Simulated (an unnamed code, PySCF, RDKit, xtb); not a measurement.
# Solving C3HP, step by step, part 2 of 2

Task: start from the formula C3HP, draw up candidate structures, narrow them down in stages, and characterise the one that lies lowest at 298.15 K.

xtb, the unnamed code and PySCF; isolated molecules. The steps go on from the part before.

## (12) Density, orbitals and dipole (PBE0/def2-TZVPD)

File input.yaml:

```yaml
crystal:
  periodic: [false, false, false]
  atoms:
    - symbol: C
      position_ang: [0.000000, 0.000000, -0.155480]
    - symbol: C
      position_ang: [0.000000, 0.000000, -1.373652]
    - symbol: C
      position_ang: [0.000000, 0.000000, 1.204980]
    - symbol: P
      position_ang: [0.000000, 0.000000, 2.764389]
    - symbol: H
      position_ang: [0.000000, 0.000000, -2.440237]
basis:
  gaussian:
    orbitals: def2-TZVPD
magnetization:
  spin_polarized: false
  initial_magnetization: 0
hamiltonian:
  xc: {name: PBE0}
output: {forces: true, orbitals: {seedname: orbitals}}
```

Command:

```bash
$ dft run input.yaml --threads 1 --pin off --max-ram 2610MiB --events-out events.jsonl --progress --plain --runs-dir runs
```

Log, cut to the lines that bear on the results:

```text
Warning: RAYON_NUM_THREADS=1 ignored (pool sized by the plan → 1); use --threads N
Functional definition: PBE0
  name "PBE0"
[...]
865 factors; their error is unknown
[...]
mean field -12406.53447603 eV, -455.9317325432 hartree, gradient 5.6e-5 eV, S^2 0.000000; 0 other end points of the search recorded, 0 dependent functions left out
[...]
reference -12406.53450338 eV, -455.9317335480 hartree; 17, 17 occupied and 146, 146 virtual orbitals, 865 factors
Total energy: -12406.53450338 eV, -455.9317335480 hartree
Atom 0 at     0.000000     0.000000    -0.155480 Å, force     0.000000    -0.000000    -0.549776 eV/Å
Atom 1 at     0.000000     0.000000    -1.373652 Å, force    -0.000000    -0.000000     0.739887 eV/Å
Atom 2 at     0.000000     0.000000     1.204980 Å, force     0.000000     0.000000     0.539641 eV/Å
Atom 3 at     0.000000     0.000000     2.764389 Å, force    -0.000000    -0.000000    -0.796750 eV/Å
Atom 4 at     0.000000     0.000000    -2.440237 Å, force     0.000000     0.000000     0.066998 eV/Å
Dipole moment:    -0.000000    -0.000000    -0.181343 e Å
```

Run time: 6 s. Hardware: 1 thread of AMD EPYC 7R43 (Zen 3), shared host.

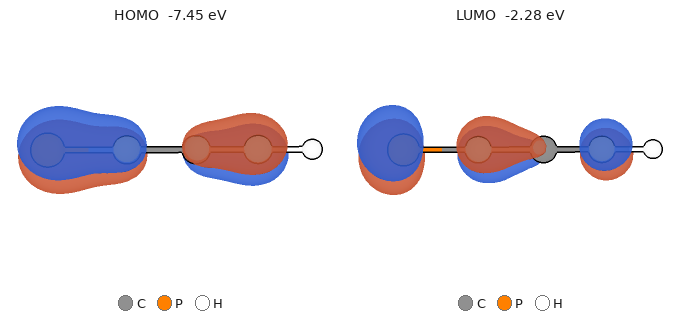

Frontier orbitals of this run, surfaces at ±0.2 Å^-3/2.

## (13) Frequencies after a tight-binding relaxation (GFN2-xTB)

File start.xyz:

```xyz
5
c504
C      0.000000     0.000000    -0.155480
C      0.000000     0.000000    -1.373652
C      0.000000     0.000000     1.204980
P      0.000000     0.000000     2.764389
H      0.000000     0.000000    -2.440237
```

Command:

```bash
$ xtb start.xyz --gfn 2 --ohess tight
```

Log, cut to the lines that bear on the results:

```text
* xtb version 6.7.1
[...]
          :  # basis functions                  23          :
[...]
          :  # electrons                        18          :
[...]
          :  Hamiltonian                  GFN2-xTB          :
[...]
          :  net charge                          0          :
          :  unpaired electrons                  0          :
[...]
   *** convergence criteria satisfied after 13 iterations ***
[...]
   *** GEOMETRY OPTIMIZATION CONVERGED AFTER 4 ITERATIONS ***
[...]
   *** convergence criteria satisfied after 3 iterations ***
[...]
         ::                     SUMMARY                     ::
         :::::::::::::::::::::::::::::::::::::::::::::::::::::
         :: total energy              -9.312934057574 Eh    ::
         :: gradient norm              0.000561141086 Eh/a0 ::
         :: HOMO-LUMO gap              2.990177810870 eV    ::
         ::.................................................::
         :: SCC energy                -9.550533733755 Eh    ::
         :: -> isotropic ES            0.000092116466 Eh    ::
         :: -> anisotropic ES         -0.000505471881 Eh    ::
         :: -> anisotropic XC          0.012989056107 Eh    ::
         :: -> dispersion             -0.002821090997 Eh    ::
         :: repulsion energy           0.237599676180 Eh    ::
         :: add. restraining           0.000000000000 Eh    ::
         :: total charge               0.000000000000 e     ::
         :::::::::::::::::::::::::::::::::::::::::::::::::::::
[...]
         9        2.0000           -0.3843459             -10.4586 (HOMO)
        10                         -0.2744589              -7.4684 (LUMO)
[...]
     #   Z          covCN         q      C6AA      α(0)
     1   6 C        1.989     0.000    31.040     8.997
     2   6 C        1.910    -0.085    33.439     9.339
     3   6 C        1.911    -0.021    31.661     9.087
     4  15 P        0.957     0.027   185.672    25.325
     5   1 H        0.928     0.078     1.994     2.208
[...]
          | TOTAL ENERGY               -9.312934057575 Eh   |
          | TOTAL ENTHALPY             -9.283814211568 Eh   |
          | TOTAL FREE ENERGY          -9.314301263546 Eh   |
          | GRADIENT NORM               0.000561085828 Eh/α |
[...]
```

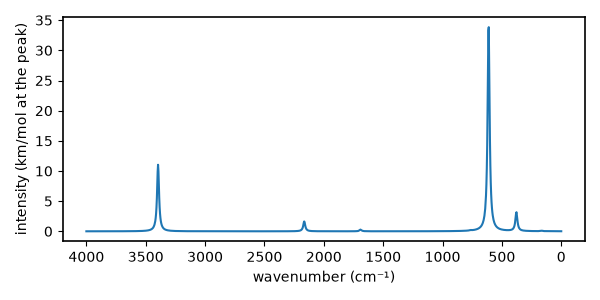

Harmonic infrared spectrum, unscaled, lines broadened by 10 cm⁻¹.

## (14) Electronic excitations (TD-CAM-B3LYP/def2-SVPD)

An in-house driver calls PySCF's response routines at TD-CAM-B3LYP/def2-SVPD; it has no typed input.

Log:

```text
coarse grid: 5504 points
cycle   1  E = -455.8259544931  dE =  4.976e-01  |g| = 1.981e-01  |ddm| = 8.407e+00
cycle   2  E = -455.8339352886  dE = -7.981e-03  |g| = 1.196e-01  |ddm| = 1.518e+00
cycle   3  E = -455.8355155571  dE = -1.580e-03  |g| = 9.957e-02  |ddm| = 3.069e-01
cycle   4  E = -455.8383283637  dE = -2.813e-03  |g| = 1.656e-02  |ddm| = 1.863e-01
cycle   5  E = -455.8383969996  dE = -6.864e-05  |g| = 5.283e-03  |ddm| = 7.889e-02
cycle   6  E = -455.8384050951  dE = -8.095e-06  |g| = 1.900e-03  |ddm| = 1.769e-02
final grid: 50928 points
cycle   7  E = -455.9017838174  dE = -7.268e-06  |g| = 3.536e-03  |ddm| = 7.536e-02
cycle   8  E = -455.9017772416  dE =  6.576e-06  |g| = 5.808e-03  |ddm| = 1.520e-02
cycle   9  E = -455.9017876863  dE = -1.044e-05  |g| = 2.663e-04  |ddm| = 8.468e-03
cycle  10  E = -455.9017876989  dE = -1.253e-08  |g| = 1.542e-04  |ddm| = 6.120e-04
cycle  11  E = -455.9017877039  dE = -5.088e-09  |g| = 7.255e-05  |ddm| = 2.400e-04
cycle  12  E = -455.9017877053  dE = -1.376e-09  |g| = 8.978e-06  |ddm| = 1.108e-04
cycle  13  E = -455.9017877054  dE = -2.979e-11  |g| = 1.563e-06  |ddm| = 2.472e-05
converged SCF energy = -455.9017877054

Static polarisability (au): isotropic 64.498, principal 38.254 38.254 116.987

Singlet excitations
state   eV       nm        f      main configurations
  1   3.2961    376.2   0.00000   H-1->L+1 0.48, H->L 0.48
  2   3.5948    344.9   0.00000   H->L 0.31, H-1->L+1 0.31, H->L+1 0.19
  3   3.5948    344.9   0.00000   H-1->L 0.31, H->L+1 0.31, H->L 0.19
  4   6.1607    201.3   0.00000   H-2->L+1 0.26, H-3->L 0.26, H-2->L 0.17
  5   6.4425    192.4   0.00000   H-2->L+1 0.40, H-3->L 0.40
  6   6.4426    192.4   0.00000   H-3->L+1 0.40, H-2->L 0.40
  7   7.0763    175.2   0.00000   H->L+2 0.47, H-1->L+2 0.30, H-4->L+1 0.09
  8   7.0763    175.2   0.00000   H-1->L+2 0.47, H->L+2 0.30, H-4->L 0.09

Triplet excitations (Tamm-Dancoff, eV): 2.5289 2.8839 2.8839
```

The roots found:

```
excited state  energy (eV)  strength
            1        3.296    0.0000
            2        3.595    0.0000
            3        3.595    0.0000
            4        6.161    0.0000
            5        6.442    0.0000
            6        6.443    0.0000
            7        7.076    0.0000
            8        7.076    0.0000
```

## (15) NMR shieldings (GIAO PBE0/pcSseg-1)

An in-house driver calls PySCF's response routines at GIAO PBE0/pcSseg-1; it has no typed input.

Log:

```text
coarse grid: 5504 points
cycle   1  E = -455.8019453524  dE =  5.253e-01  |g| = 3.088e-01  |ddm| = 2.622e+00
cycle   2  E = -455.7128552064  dE =  8.909e-02  |g| = 5.840e-01  |ddm| = 9.474e-01
cycle   3  E = -455.8182417557  dE = -1.054e-01  |g| = 1.712e-01  |ddm| = 6.885e-01
cycle   4  E = -455.8276796898  dE = -9.438e-03  |g| = 2.018e-02  |ddm| = 1.603e-01
cycle   5  E = -455.8277399623  dE = -6.027e-05  |g| = 1.375e-02  |ddm| = 2.496e-02
cycle   6  E = -455.8277730198  dE = -3.306e-05  |g| = 6.019e-03  |ddm| = 1.358e-02
cycle   7  E = -455.8277845852  dE = -1.157e-05  |g| = 1.526e-03  |ddm| = 6.118e-03
cycle   8  E = -455.8277852310  dE = -6.458e-07  |g| = 7.345e-05  |ddm| = 1.423e-03
final grid: 50928 points
cycle   9  E = -455.8531210486  dE =  8.626e-07  |g| = 6.663e-03  |ddm| = 6.713e-02
cycle  10  E = -455.8530236744  dE =  9.737e-05  |g| = 1.822e-02  |ddm| = 2.264e-02
cycle  11  E = -455.8531352311  dE = -1.116e-04  |g| = 8.061e-04  |ddm| = 1.734e-02
cycle  12  E = -455.8531353793  dE = -1.483e-07  |g| = 2.808e-04  |ddm| = 7.829e-04
cycle  13  E = -455.8531354010  dE = -2.161e-08  |g| = 1.521e-04  |ddm| = 3.742e-04
cycle  14  E = -455.8531354069  dE = -5.995e-09  |g| = 2.854e-05  |ddm| = 1.079e-04
cycle  15  E = -455.8531354072  dE = -2.383e-10  |g| = 6.632e-06  |ddm| = 3.210e-05
converged SCF energy = -455.8531354072

GIAO shielding tensors (ppm)
atom      isotropic    diamagn.    paramagn.     s11        s22        s33       span
  0 C      103.378     243.769    -140.391     10.953     10.953    288.227    277.274
  1 C      122.112     259.734    -137.622     42.868     42.868    280.600    237.732
  2 C       30.691     261.100    -230.410    -98.470    -98.470    289.012    387.483
  3 P      360.281     969.572    -609.292     55.846     55.846    969.151    913.305
  4 H       30.018      32.878      -2.860     24.528     24.528     40.998     16.470
```

Isotropic shieldings, averaged over atoms that the bond graph makes equivalent (absolute, not shifts):

```
atoms  shielding (ppm)
   C1            103.4
   C2            122.1
   C3             30.7
   P4            360.3
   H5            30.02
```

## (16) The cation at the same geometry (PBE0/def2-TZVPD)

File input.yaml:

```yaml
crystal:
  periodic: [false, false, false]
  atoms:
    - {symbol: C, position_ang: [0.000000, 0.000000, -0.155480]}
    - {symbol: C, position_ang: [0.000000, 0.000000, -1.373652]}
    - {symbol: C, position_ang: [0.000000, 0.000000, 1.204980]}
    - {symbol: P, position_ang: [0.000000, 0.000000, 2.764389]}
    - {symbol: H, position_ang: [0.000000, 0.000000, -2.440237]}
basis:
  gaussian:
    orbitals: def2-TZVPD
total_charge: 1
magnetization:
  spin_polarized: true
  initial_magnetization: 1
hamiltonian:
  xc: {name: PBE0}
```

Command:

```bash
$ dft run input.yaml --threads 1 --pin off --max-ram 2610MiB --events-out events.jsonl --progress --plain --runs-dir runs
```

Log:

```text
Warning: RAYON_NUM_THREADS=1 ignored (pool sized by the plan → 1); use --threads N
[... 2 set-up lines as earlier in the session ...]
  parameter a = 0.25
  parameter kappa = 0.804
  parameter beta = 0.06672455060314922
  exchange = (1 - a)*pbe_x(kappa = kappa, mu = beta*pi^2/3) + a*exact_x
  correlation = pbe_c(beta = beta)
865 factors; their error is unknown
mean field evaluation 1: about -12363.1285 eV, gradient 6.9e1 eV
mean field evaluation 2: about -12053.2275 eV, gradient 2.1e2 eV
mean field evaluation 4: about -12390.1863 eV, gradient 3.3e1 eV
mean field evaluation 8: about -12396.9765 eV, gradient 3.2e-1 eV
mean field evaluation 16: about -12397.0158 eV, gradient 8.8e-3 eV
mean field evaluation 32: about -12393.9550 eV, gradient 2.9e-1 eV
mean field -12397.01584260 eV, -455.5819292166 hartree, gradient 6.4e-5 eV, S^2 0.770917; 4 other end points of the search recorded, 0 dependent functions left out
reference -12397.01586890 eV, -455.5819301831 hartree; 17, 16 occupied and 146, 147 virtual orbitals, 865 factors
Total energy: -12397.01586890 eV, -455.5819301831 hartree
```

It took 24 s on 1 thread of AMD EPYC 7R43 (Zen 3), shared host.

Difference from the parent: 9.52 eV.

## (17) The anion at the same geometry (PBE0/def2-TZVPD)

input.yaml: that of step 16 with these lines changed.

```diff
@@ -11,3 +11,4 @@
     orbitals: def2-TZVPD
-total_charge: 1
+hamiltonian:
+  xc: pbe0
 magnetization:
@@ -15,3 +16,4 @@
   initial_magnetization: 1
-hamiltonian:
-  xc: {name: PBE0}
+total_charge: -1
+scf:
+  lower_state_search: off
```

Command:

```bash
$ dft run input.yaml --threads 1 --pin off --max-ram 2610MiB --events-out events.jsonl --progress --plain --runs-dir runs
```

Log, cut to the lines that bear on the results:

```text
Warning: RAYON_NUM_THREADS=1 ignored (pool sized by the plan → 1); use --threads N
[... 2 set-up lines as earlier in the session ...]
[...]
865 factors; their error is unknown
[...]
mean field -12406.92753788 eV, -455.9461772994 hartree, gradient 3.6e-6 eV, S^2 0.760304; 0 other end points of the search recorded, 0 dependent functions left out
reference -12406.92756400 eV, -455.9461782596 hartree; 18, 17 occupied and 145, 146 virtual orbitals, 865 factors
Total energy: -12406.92756400 eV, -455.9461782596 hartree
Checks for a lower state left out: stability, starts, cluster_reference, orbital_swaps, neighbouring_geometries, increment
```

Run time: 6.9 s. Hardware: 1 thread of AMD EPYC 7R43 (Zen 3), shared host.

Parent less the species with the added electron: 0.39 eV.

## (18) The triplet at the same geometry (PBE0/def2-TZVPD)

input.yaml: that of step 17 with these lines changed.

```diff
@@ -9,11 +9,5 @@
 basis:
-  gaussian:
-    orbitals: def2-TZVPD
-hamiltonian:
-  xc: pbe0
-magnetization:
-  spin_polarized: true
-  initial_magnetization: 1
-total_charge: -1
-scf:
-  lower_state_search: off
+  gaussian: {orbitals: def2-TZVPD}
+total_charge: 0
+magnetization: {spin_polarized: true, initial_magnetization: 2}
+hamiltonian: {xc: pbe0}
```

Command:

```bash
$ dft run input.yaml --threads 1 --pin off --max-ram 2610MiB --events-out events.jsonl --progress --plain --runs-dir runs
```

Log, cut to the lines that bear on the results:

```text
Warning: RAYON_NUM_THREADS=1 ignored (pool sized by the plan → 1); use --threads N
[... 7 set-up lines as earlier in the session ...]
865 factors; their error is unknown
mean field evaluation 1: about -12394.3730 eV, gradient 4.0e1 eV
mean field evaluation 2: about -12350.7216 eV, gradient 8.3e1 eV
mean field evaluation 4: about -12401.3420 eV, gradient 1.9e1 eV
mean field evaluation 8: about -12403.4731 eV, gradient 7.4e-1 eV
mean field evaluation 16: about -12403.8924 eV, gradient 1.7e-3 eV
mean field evaluation 32: about -12403.7353 eV, gradient 3.7e0 eV
mean field -12403.89242356 eV, -455.8346389057 hartree, gradient 1.7e-5 eV, S^2 2.024271; 6 other end points of the search recorded, 0 dependent functions left out
reference -12403.89245110 eV, -455.8346399177 hartree; 18, 16 occupied and 145, 147 virtual orbitals, 865 factors
Total energy: -12403.89245110 eV, -455.8346399177 hartree
```

It took 37 s on 1 thread of AMD EPYC 7R43 (Zen 3), shared host.

It lies 2.64 eV above the singlet.

## (19) Stability of the closed-shell solution (PBE0/def2-SVP)

File input.py:

```python
# C#CC#P
from pyscf import gto, dft

mol = gto.M(
    atom='''
C      0.000000     0.000000    -0.155480
C      0.000000     0.000000    -1.373652
C      0.000000     0.000000     1.204980
P      0.000000     0.000000     2.764389
H      0.000000     0.000000    -2.440237
''',
    spin=0,
    verbose=3,
    max_memory=1860,
    basis='def2-svp',
)

mf = dft.RKS(mol)
mf.xc = 'pbe0'
mf = mf.density_fit(auxbasis='def2-universal-jkfit')
mf.grids.level = 3
mf.max_cycle = 100
mf.kernel()
if not mf.converged:
    mf = mf.newton().run(mf.mo_coeff, mf.mo_occ)

e_final = mf.e_tot
print(f'total energy: {e_final:.8f} hartree')
mo_i, mo_e, stable_i, stable_e = mf.stability(internal=True, external=True, return_status=True)
print('stable: internal', stable_i, 'external', stable_e)
```

Command:

```bash
$ OMP_NUM_THREADS=1 python input.py
```

Log:

```text
converged SCF energy = -455.689704284816
total energy: -455.68970428 hartree
<class 'pyscf.df.df_jk.DFRKS'> wavefunction is stable in the internal stability analysis
<class 'pyscf.df.df_jk.DFRKS'> wavefunction is stable in the real -> complex stability analysis
<class 'pyscf.df.df_jk.DFRKS'> wavefunction is stable in the RHF/RKS -> UHF/UKS stability analysis
stable: internal True external True
```

## (20) Summary of results

What follows sums up all 2 parts.

| quantity | value |
| --- | --- |
| lowest structure found | C#CC#P, singlet, C∞v |
| next finalist | C1=C2P=C12, singlet, 48.7 kcal/mol higher in G |
| share at equilibrium, among the finalists | 100.0 % |
| funnel | 15 starts, 11 minima at GFN2-xTB, 6 screening runs, 3 relaxed, 2 ranked |
| harmonic wavenumbers, lowest and highest (B3LYP/6-31G*) | 219 and 3491 cm⁻¹ |
| rotational constants, same geometry | 0.0884 cm⁻¹ |
| dipole moment (PBE0/def2-TZVPD) | 0.87 D |
| HOMO energy (PBE0/def2-TZVPD) | -7.45 eV |
| LUMO energy (PBE0/def2-TZVPD) | -2.28 eV |
| HOMO–LUMO gap (PBE0/def2-TZVPD) | 5.17 eV |
| lowest excitation (TD-CAM-B3LYP/def2-SVPD) | 3.30 eV (f = 0.000) |
| lowest triplet excitation, same level, Tamm-Dancoff | 2.53 eV |
| vertical ionisation energy | 9.52 eV |
| vertical electron affinity | 0.39 eV |
| vertical triplet less singlet | +2.64 eV |

**Reading.** `C#CC#P` comes out lowest. The margin of 48.7 kcal/mol over the next finalist is beyond the usual error of the last level; it says nothing of structures that weren't ranked. GFN2-xTB, HF/STO-3G, r2SCAN-D4/def2-SVP, B3LYP/6-31G*, HF/def2-TZVPP and MP2/def2-TZVPP already put its bonding pattern lowest among the structures in one piece. A large T1 diagnostic among the finalists warns that one reference determinant may not suffice. It concerns: the finalist C1=C2P=C12 (singlet). The search is not exhaustive (a finite list of starts, one conformer a finalist), so a lower isomer can't be ruled out. The lowest isomer need not be the one that is made and kept in a bottle, which depends on barriers.
